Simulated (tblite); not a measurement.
# Relaxed scan, with input and output: CH9O2PSi2

CH9O2PSi2, computed with GFN2-xTB relaxed scan under a harmonic restraint, gas phase (tblite 0.8.0).

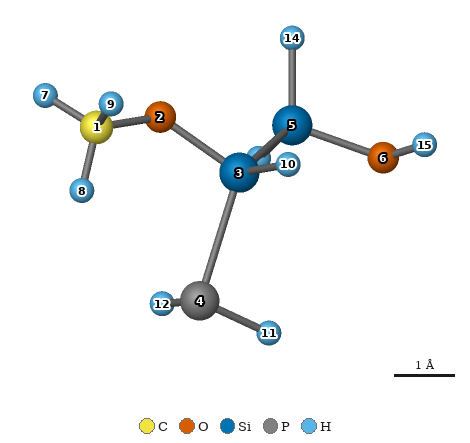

**Figure 1.** The input geometry (ball-and-stick view, seen at a tilt; atoms are numbered from 1 in the order of the input).

Key numbers:

| quantity | value |
| --- | --- |
| outcome | converged |
| hardware | 1 CPU thread, shared host |
| wall time | 1.7 s |
| peak memory | 0.19 GiB |

The input:
```
{"job": {"xc": "GFN2-xTB", "basis": "xTB", "coordinate": [["t", [11, 2, 10, 3], 0.3333333333333333], ["t", [2, 10, 11, 3], 0.3333333333333333], ["t", [10, 11, 2, 3], 0.3333333333333333]], "kind": "drive"}, "charge": 0, "multiplicity": 1}
C      2.219641    -0.848544     1.039520
O      1.135982     0.009510     0.863066
Si     0.197520     0.134691    -0.461715
P     -0.169006    -1.960337    -1.236424
Si    -1.524013     1.410685     0.384072
O     -2.424249     1.966540    -0.854902
H      2.400252    -0.959746     2.109222
H      2.011166    -1.829726     0.602094
H      3.111749    -0.436156     0.562799
H      0.986789     0.700073    -1.589117
H     -1.241381    -1.617107    -2.035443
H     -0.995862    -2.336916    -0.190617
H     -2.557408     0.683034     1.120621
H     -1.068421     2.546568     1.196738
H     -2.087173     2.545421    -1.531827
```

The first line tells a small driver script what to run in tblite; the rest is the geometry in Å.

Launched with:
```bash
OMP_NUM_THREADS=1 python <driver script> task.json out
```

Output:
```
point  coordinate     E/eV
  0    -42.400     -569.19584
  1    -30.000     -568.83212
  2    -15.800     -568.45602
  3     -0.700     -568.25056
  4     14.900     -568.32604
  5     29.700     -568.77831
  6     42.300     -569.15150
  7     52.000     -569.29528
```

Hardware: one thread of Intel Xeon 6975P-C. The machine was shared with other jobs.
